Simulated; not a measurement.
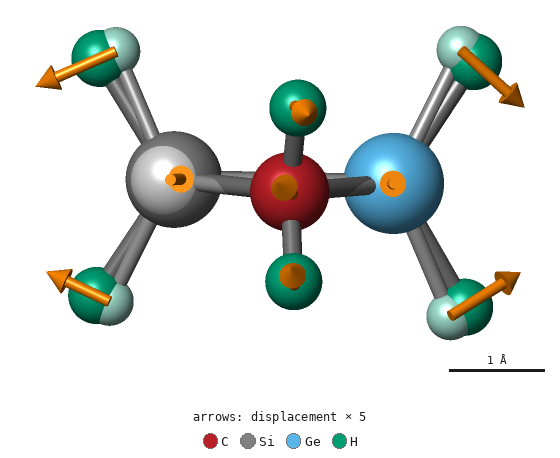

This is a relaxation of CH6GeSi (coarse preliminary run). The starting structure is drawn faded, the final one solid; orange arrows show the displacements, magnified 5 times. The two geometries are superimposed by the best rigid fit.

A ball-and-stick model, seen face on.

The start comes from a force field.

Theory: RKS PBE-D4/def2-SVP.

Input file:
```yaml
crystal:
  periodic: [false, false, false]
  atoms:
    - {symbol: C, position_ang: [-0.665900, 0.022800, -0.637800]}
    - {symbol: Si, position_ang: [0.833500, 0.934600, -0.239100]}
    - {symbol: Ge, position_ang: [-0.109200, -0.949600, 0.849100]}
    - {symbol: H, position_ang: [-1.555900, 0.665100, -0.434300]}
    - {symbol: H, position_ang: [-0.673300, -0.500000, -1.623700]}
    - {symbol: H, position_ang: [0.683100, 2.178700, 0.558400]}
    - {symbol: H, position_ang: [2.027800, 0.581800, -1.058700]}
    - {symbol: H, position_ang: [0.484500, -2.322500, 0.406800]}
    - {symbol: H, position_ang: [-0.936000, -0.657200, 2.162100]}
basis:
  gaussian: {orbitals: def2-SVP}
hamiltonian: {xc: pbe, dispersion: d4}
relax: {f_tol: 0.03, max_steps: 200}
```

**Which element moves most?**

Hydrogen: up to 0.19 Å, against 0.12 Å for silicon.

**Describe the change and its energy.**

The atom that moves furthest after the best rigid fit is H8 (0.19 Å). By element the largest moves are H 0.19 Å, Si 0.12 Å, C 0.11 Å, Ge 0.08 Å. Some distances before and after: C1–Ge3 1.862 → 2.021 Å, C1–Si2 1.800 → 1.909 Å, Si2–Ge3 2.371 → 2.324 Å, Ge3–H9 1.579 → 1.543 Å. Among the angles between lasting bonds that change: H8–Ge3–H9 126.7° → 114.4°, H6–Si2–H7 125.1° → 113.1°, Ge3–Si2–H6 112.3° → 121.6°. After 4 accepted moves (5 points after the start) the energy has fallen by 13.1 kcal/mol. Largest force component: 2.9 eV/Å at the start, 0.016 eV/Å at the end. The line search rejected the trial step at point 3 of the run, counted from 0.

Time and hardware: the run behind this (9 atoms in its input) took 10 s of wall time on 4 threads (processor not recorded). The program was a development build.
